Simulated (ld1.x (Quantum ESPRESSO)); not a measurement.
# Changing the settings of an ultrasoft potential for Te

One potential is built and tested. Then one design choice at a time is changed, to learn what it costs or gains.

Method: ld1.x (Quantum ESPRESSO) 7.5, LDA (PZ), scalar-relativistic.

1 further run of the same task is left out (set aside as unsound or not needed).

### Step 1. The atom and the settings

The settings as typed:

```json
{"element": "tellurium (Te, Z = 52)", "type": "ultrasoft", "frozen core": "[Kr] 4d10", "valence charge": "6", "reference configuration": "5s1.5 5p4.5", "partial waves": "5s (bound): rcut 1.85, rcutus 1.95 bohr; 5s channel at -0.15 Ry: rcut 1.85, rcutus 1.95 bohr; 5p (bound): rcut 1.50, rcutus 2.00 bohr; 5p channel at 0.4 Ry: rcut 1.50, rcutus 2.00 bohr", "local potential": "all-electron potential smoothed inside 2.00 bohr (lloc = -1)", "core correction": "not asked for", "augmentation charge": "PSQ, inside the norm-conserving radii"}
```

An earlier all-electron run gives the scale for the radii.

All-electron outer shells of the reference configuration (LDA (PZ), scalar-relativistic, ld1.x):

```json
{"shell": "4p", "level (eV)": "-114.89", "outermost node (bohr)": "0.38", "outermost maximum (bohr)": "0.74"}
{"shell": "4d", "level (eV)": "-42.37", "outermost node (bohr)": "0.36", "outermost maximum (bohr)": "0.81"}
{"shell": "5s", "level (eV)": "-15.75", "outermost node (bohr)": "0.91", "outermost maximum (bohr)": "1.77"}
{"shell": "5p", "level (eV)": "-6.39", "outermost node (bohr)": "1.00", "outermost maximum (bohr)": "2.14"}
```

### Step 2. The first potential

File Te.in:

```
 &input
   title='Te', zed=52., rel=1, dft='PZ', iswitch=3,
   config='[Kr] 4d10 5s1.5 5p4.5',
   nld=2, rlderiv=2.20, eminld=-3.0, emaxld=5.0, deld=0.02
 /
 &inputp
   pseudotype=3, tm=.true., lloc=-1, rcloc=2.00,
   nlcc=.false.,
   which_augfun='PSQ', rmatch_augfun_nc=.true.,
   file_pseudopw='Te.UPF', file_wfcaegen='ae.wfc', file_wfcncgen='nc.wfc', file_beta='beta', file_chi='chi', file_wfcusgen='us.wfc'
 /
4
5S  1  0   1.50   0.00  1.85  1.95  0.0
5S  1  0   0.00  -0.15  1.85  1.95  0.0
5P  2  1   4.50   0.00  1.50  2.00  0.0
5P  2  1   0.00   0.40  1.50  2.00  0.0
 &test
   configts(1)='5s1.5 5p4.5'
 /
```

Started as:

```console
$ ld1.x < Te.in > Te.out
```

What the program wrote to Te.out (without the banner and most projector matrices):

```text
     Program LD1 v.7.5
     --------------------------- All-electron run ----------------------------

     Te
     scalar relativistic calculation

     atomic number is 52.00
     dft =PZ   lsd =0 sic =0 latt =0  beta=0.20 tr2=1.0E-14
     Exchange-correlation= PZ
                           (   1   1   0   0   0   0   0)
     mesh =1245 r(mesh) =  99.36066 a.u. xmin = -7.00 dx = 0.01250
     1 Ry =  13.60569312 eV, c = 137.03599908

     n l     nl                  e(Ry)          e(Ha)          e(eV)
     1 0     1S 1( 2.00)     -2322.1292     -1161.0646    -31594.1772
     2 0     2S 1( 2.00)      -356.2139      -178.1070     -4846.5372
     2 1     2P 1( 6.00)      -319.9595      -159.9798     -4353.2712
     3 0     3S 1( 2.00)       -70.8927       -35.4463      -964.5442
     3 1     3P 1( 6.00)       -59.1068       -29.5534      -804.1893
     4 0     4S 1( 2.00)       -12.1051        -6.0525      -164.6978
     4 1     4P 1( 6.00)        -8.4445        -4.2223      -114.8933
     3 2     3D 1(10.00)       -41.2343       -20.6171      -561.0212
     4 2     4D 1(10.00)        -3.1141        -1.5571       -42.3698
     5 0     5S 1( 1.50)        -1.1573        -0.5787       -15.7461
     5 1     5P 1( 4.50)        -0.4698        -0.2349        -6.3924

     final scf error:  4.0E-15 reached in  39 iterations

     Etot =  -13577.355244 Ry,   -6788.677622 Ha, -184729.328876 eV

     Ekin =   14222.280003 Ry,    7111.140002 Ha,  193503.977233 eV
     Encl =  -32853.110526 Ry,  -16426.555263 Ha, -446989.339958 eV
     Eh   =    5393.093669 Ry,    2696.546835 Ha,   73376.777446 eV
     Exc  =    -339.618390 Ry,    -169.809195 Ha,   -4620.743597 eV

     normalization and overlap integrals

     s(1S/1S) =  1.000000  <r> =   0.0278  <r2> =    0.0010  r(max) =   0.0181
     s(2S/2S) =  1.000000  <r> =   0.1200  <r2> =    0.0170  r(max) =   0.1014
     s(2P/2P) =  1.000000  <r> =   0.1048  <r2> =    0.0134  r(max) =   0.0810
     s(3S/3S) =  1.000000  <r> =   0.3226  <r2> =    0.1190  r(max) =   0.2934
     s(3P/3P) =  1.000000  <r> =   0.3206  <r2> =    0.1192  r(max) =   0.2861
     s(4S/4S) =  1.000000  <r> =   0.7646  <r2> =    0.6612  r(max) =   0.7038
     s(4P/4P) =  1.000000  <r> =   0.8212  <r2> =    0.7696  r(max) =   0.7399
     s(3D/3D) =  1.000000  <r> =   0.2970  <r2> =    0.1045  r(max) =   0.2372
     s(4D/4D) =  1.000000  <r> =   0.9722  <r2> =    1.1120  r(max) =   0.8076
     s(5S/5S) =  1.000000  <r> =   2.0658  <r2> =    4.8494  r(max) =   1.7749
     s(5P/5P) =  1.000000  <r> =   2.6351  <r2> =    8.0486  r(max) =   2.1410

     ------------------------ End of All-electron run ------------------------

     --------------------- Generating US pseudopotential ---------------------

      Generating local potential from pseudized AE potential:
      Matching radius rcloc =   2.0000

      Local pseudo, rcloc= 2.011 Estimated cut-off energy=     6.17 Ry
      Wfc-us  5S rcutus= 1.962  Estimated cut-off energy=    12.03 Ry
      Wfc-us  5S rcutus= 1.962  Estimated cut-off energy=    13.84 Ry
      Wfc-us  5P rcutus= 2.011  Estimated cut-off energy=    18.22 Ry
      Wfc-us  5P rcutus= 2.011  Estimated cut-off energy=    19.51 Ry

     Q pseudized with Bessel functions
     Expected ecutrho=     114.9123 due to l1=  1   l2=  1

     ------------------- End of pseudopotential generation -------------------

     [... the all-electron block is printed once more ...]


     Computing logarithmic derivative in   2.20897
     Computing logarithmic derivative in   2.20897
     Computing the partial wave expansion
     R is outside the sphere for l=    0 j= 0.00
     R is outside the sphere for l=    0 j= 0.00
     R is outside the sphere for l=    1 j= 0.00
     R is outside the sphere for l=    1 j= 0.00

     ---------------------- Testing the pseudopotential ----------------------

     Te
     scalar relativistic calculation

     atomic number is 52.00   valence charge is  6.00
     dft =PZ   lsd =0 sic =0 latt =0  beta=0.20 tr2=1.0E-14
     mesh =1245 r(mesh) =  99.36066 xmin = -7.00 dx = 0.01250

     n l     nl             e AE (Ry)        e PS (Ry)    De AE-PS (Ry)
     1 0     5S   1( 1.50)       -1.15732       -1.15732        0.00000
     2 1     5P   1( 4.50)       -0.46983       -0.46983        0.00000

     eps = 3.5E-15  iter =  3

     Etot =  -13577.355244 Ry,   -6788.677622 Ha, -184729.328876 eV
     Etotps =   -15.940080 Ry,      -7.970040 Ha,    -216.875830 eV

     Ekin =       4.979388 Ry,       2.489694 Ha,      67.748025 eV
     Encl =     -34.586217 Ry,     -17.293108 Ha,    -470.569452 eV
     Ehrt =      13.100814 Ry,       6.550407 Ha,     178.245659 eV
     Ecxc =      -3.326985 Ry,      -1.663493 Ha,     -45.265938 eV
     Epseu=       3.892920 Ry,       1.946460 Ha,      52.965877 eV

     ---------------------- End of pseudopotential test ----------------------
```

Run time: 1.6 s. Hardware: 1 thread, shared host. This counts the later configuration tests of the new file too.

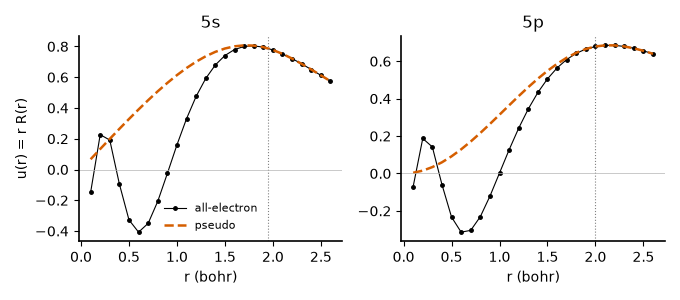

Bound waves of the atom and their pseudo partners (5s, 5p), with the matching radii dotted. The curves join 26 sampled radii, too few to resolve the innermost nodes.

### Step 3. Testing the new file in other configurations

File Te.test.in:

```
 &input
   title='Te', zed=52., rel=1, dft='PZ', iswitch=2,
   config='[Kr] 4d10 5s1.5 5p4.5'
 /
 &test
   file_pseudo='Te.UPF', nconf=10,
   configts(1)='5s1.5 5p4.5',
   configts(2)='5s2 5p4',
   configts(3)='5s2 5p3',
   configts(4)='5s2 5p2',
   configts(5)='5s1 5p4',
   configts(6)='5s1 5p5',
   configts(7)='5s2 5p0',
   configts(8)='5s2 5p1',
   configts(9)='5s1.5 5p4.5', lsdts(9)=1,
   configts(10)='5s2 5p4', lsdts(10)=1
 /
```

Started as:

```console
$ ld1.x < Te.test.in > Te.test.out
```

Te.test.out, the pseudopotential blocks:

```text
     ---------------------- Testing the pseudopotential ----------------------

     Te
     scalar relativistic calculation

     atomic number is 52.00   valence charge is  6.00
     dft =PZ   lsd =0 sic =0 latt =0  beta=0.20 tr2=1.0E-14
     mesh =1245 r(mesh) =  99.36066 xmin = -7.00 dx = 0.01250

     n l     nl             e AE (Ry)        e PS (Ry)    De AE-PS (Ry)
     1 0     5S   1( 1.50)       -1.15732       -1.15732        0.00000
     2 1     5P   1( 4.50)       -0.46983       -0.46983        0.00000

     eps = 3.5E-15  iter =  3

     Etot =  -13577.355244 Ry,   -6788.677622 Ha, -184729.328876 eV
     Etotps =   -15.940080 Ry,      -7.970040 Ha,    -216.875830 eV

     Ekin =       4.979388 Ry,       2.489694 Ha,      67.748025 eV
     Encl =     -34.586217 Ry,     -17.293108 Ha,    -470.569452 eV
     Ehrt =      13.100814 Ry,       6.550407 Ha,     178.245659 eV
     Ecxc =      -3.326985 Ry,      -1.663493 Ha,     -45.265938 eV
     Epseu=       3.892920 Ry,       1.946460 Ha,      52.965877 eV

     ---------------------- End of pseudopotential test ----------------------

     ---------------------- Testing the pseudopotential ----------------------

     Te
     scalar relativistic calculation

     atomic number is 52.00   valence charge is  6.00
     dft =PZ   lsd =0 sic =0 latt =0  beta=0.20 tr2=1.0E-14
     mesh =1245 r(mesh) =  99.36066 xmin = -7.00 dx = 0.01250

     n l     nl             e AE (Ry)        e PS (Ry)    De AE-PS (Ry)
     1 0     5S   1( 2.00)       -1.12898       -1.13252        0.00354
     2 1     5P   1( 4.00)       -0.44960       -0.44889       -0.00071

     eps = 9.0E-15  iter = 10

     Etot =  -13577.696953 Ry,   -6788.848477 Ha, -184733.978065 eV
     Etotps =   -16.282954 Ry,      -8.141477 Ha,    -221.540876 eV
     dEtot_ae =      -0.341709 Ry
     dEtot_ps =      -0.342875 Ry,   Delta E=       0.001165 Ry

     Ekin =       4.773927 Ry,       2.386963 Ha,      64.952582 eV
     Encl =     -34.960545 Ry,     -17.480273 Ha,    -475.662447 eV
     Ehrt =      13.238394 Ry,       6.619197 Ha,     180.117532 eV
     Ecxc =      -3.343382 Ry,      -1.671691 Ha,     -45.489030 eV
     Epseu=       4.008652 Ry,       2.004326 Ha,      54.540488 eV

     ---------------------- End of pseudopotential test ----------------------

     ---------------------- Testing the pseudopotential ----------------------

     Te
     scalar relativistic calculation

     atomic number is 52.00   valence charge is  6.00
     dft =PZ   lsd =0 sic =0 latt =0  beta=0.20 tr2=1.0E-14
     mesh =1245 r(mesh) =  99.36066 xmin = -7.00 dx = 0.01250

     n l     nl             e AE (Ry)        e PS (Ry)    De AE-PS (Ry)
     1 0     5S   1( 2.00)       -1.74453       -1.74927        0.00473
     2 1     5P   1( 3.00)       -1.02138       -1.01983       -0.00155

     eps = 7.3E-15  iter = 12

     Etot =  -13576.968165 Ry,   -6788.484083 Ha, -184724.062397 eV
     Etotps =   -15.555069 Ry,      -7.777534 Ha,    -211.637492 eV
     dEtot_ae =       0.387079 Ry
     dEtot_ps =       0.385011 Ry,   Delta E=       0.002068 Ry

     Ekin =       4.390123 Ry,       2.195062 Ha,      59.730670 eV
     Encl =     -30.815512 Ry,     -15.407756 Ha,    -419.266399 eV
     Ehrt =       9.853324 Ry,       4.926662 Ha,     134.061298 eV
     Ecxc =      -2.817741 Ry,      -1.408871 Ha,     -38.337326 eV
     Epseu=       3.834738 Ry,       1.917369 Ha,      52.174264 eV

     ---------------------- End of pseudopotential test ----------------------

     ---------------------- Testing the pseudopotential ----------------------

     Te
     scalar relativistic calculation

     atomic number is 52.00   valence charge is  6.00
     dft =PZ   lsd =0 sic =0 latt =0  beta=0.20 tr2=1.0E-14
     mesh =1245 r(mesh) =  99.36066 xmin = -7.00 dx = 0.01250

     n l     nl             e AE (Ry)        e PS (Ry)    De AE-PS (Ry)
     1 0     5S   1( 2.00)       -2.43075       -2.43703        0.00629  !
     2 1     5P   1( 2.00)       -1.66050       -1.65731       -0.00320

     eps = 2.6E-15  iter = 11

     Etot =  -13575.632435 Ry,   -6787.816218 Ha, -184705.888862 eV
     Etotps =   -14.221234 Ry,      -7.110617 Ha,    -193.489750 eV
     dEtot_ae =       1.722809 Ry
     dEtot_ps =       1.718845 Ry,   Delta E=       0.003964 Ry

     Ekin =       3.768653 Ry,       1.884326 Ha,      51.275130 eV
     Encl =     -25.970835 Ry,     -12.985417 Ha,    -353.351208 eV
     Ehrt =       6.710432 Ry,       3.355216 Ha,      91.300081 eV
     Ecxc =      -2.231787 Ry,      -1.115894 Ha,     -30.365012 eV
     Epseu=       3.502303 Ry,       1.751151 Ha,      47.651259 eV

     ---------------------- End of pseudopotential test ----------------------
```

6 tests gave no usable energy difference (5s1 5p4; 5s1 5p5; 5s2 5p0; 5s2 5p1); the test run stopped with "negative rho".

Excitation and ionisation energies from 5s1.5 5p4.5, with the error of the potential. The frozen-core shift comes from a second all-electron run, not shown, with the core orbitals held at their reference shape; it is that run's ΔE less the relaxed one.

| valence configuration | charge | ΔE all-electron (eV) | error AE − PS (meV) | frozen-core shift (meV) |
| --- | --- | --- | --- | --- |
| 5s2 5p4 | 0 | -4.649 | +16 | +1.8 |
| 5s2 5p3 | +1 | 5.266 | +28 | +3.2 |
| 5s2 5p2 | +2 | 23.440 | +54 | +28 |

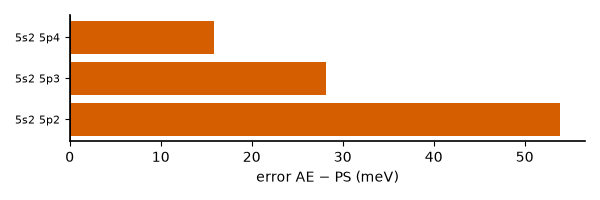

Error of the potential in each test configuration.

(Part 1 of 2 ends here.)
